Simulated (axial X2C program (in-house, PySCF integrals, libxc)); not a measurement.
## Run report: RaMn, relativistic diatomic calculation

RaMn, single determinant with Ω = 5/2. The distance is the PBE0 minimum at charge 0. Computed at this level: expectation values, HF and Kohn-Sham, two-component X2C with atomic mean-field Coulomb and Gaunt terms, Ra dyall-cv3z, Mn dyall-cv3z (cores contracted) (axial X2C program (in-house, PySCF integrals, libxc)).

### Input
```
{"zs": [88, 25], "q": 0, "bas": ["dyall-cv3z", "dyall-cv3z"], "r0": 3.2, "levels": ["PBE0", "HF", "TPSSh", "B3LYP", "BP86"], "nst": 2}
```

The line is the task of a batch: nuclear charges, charge, bases, the levels to run, a first guess of the distance and further settings. This report covers the levels named above. The log is that of the reference distance, started from orbitals converged before.

Launched within a batch (the task file carries these settings):
```bash
python <driver script> task.json out
```

### Output
```
two-component X2C + atomic mean field  PBE0
basis functions 287  fitting functions 1536  grid points 5806
iter        total energy     max residual
   1     -26157.390636404     6.17e-05
   2     -26157.390636407     5.44e-06
converged
one-electron -36281.19367921  Coulomb 10298.01661929  exact exchange -123.11087439  xc functional -377.13770740  nuclear repulsion 352.35770703  atomic mean-field constant -26.32270171
```

### Expectation values by level of theory

```csv
quantity,PBE0,HF,TPSSh,B3LYP,BP86
effective field for an electron dipole moment (GV/cm),5.35,116,−28.7,−21.4,−28.5
field gradient at the first nucleus (a.u.),−1.64,−1.62,−2.00,−1.79,−2.13
field gradient at the second nucleus (a.u.),−0.509,−0.584,−0.811,−0.578,−0.892
"A∥/gI, first nucleus (MHz)",−47.8,−104,661,258,872
"A∥/gI, second nucleus (MHz)",140,142,156,146,190
```

Each column comes from one determinant, in a basis with contracted cores. The levels disagree widely: the effective field runs from −28.7 to 116 GV/cm and A∥/gI at the first nucleus runs from −104 to 872 MHz. They may not all have settled in the same state, and these values aren't reliable properties of the molecule.

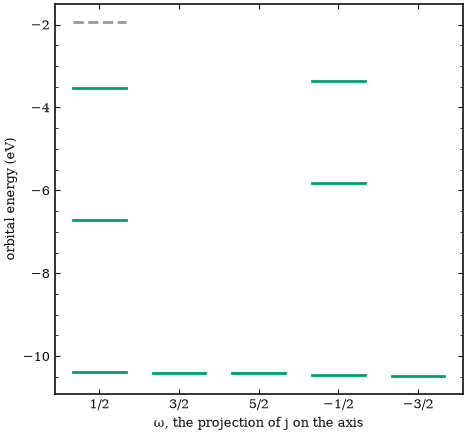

Fig. 1: Orbital energies (PBE0) near the frontier at 3.30 Å, filled (solid) and empty (dashed). The highest filled spinor (−1/2; 45 % Ra s, 22 % Mn p) lies at −3.36 eV, the lowest empty one (1/2; 36 % Mn d, 28 % Ra d) at −1.93 eV.

### Results in brief

| quantity | value |
| --- | --- |
| outcome | converged; the levels of theory disagree widely |
| hardware | 1 thread of Arm Neoverse N1, 54 GiB of memory available, shared host |
| wall time | 34 s |
| peak memory | 0.73 GiB |
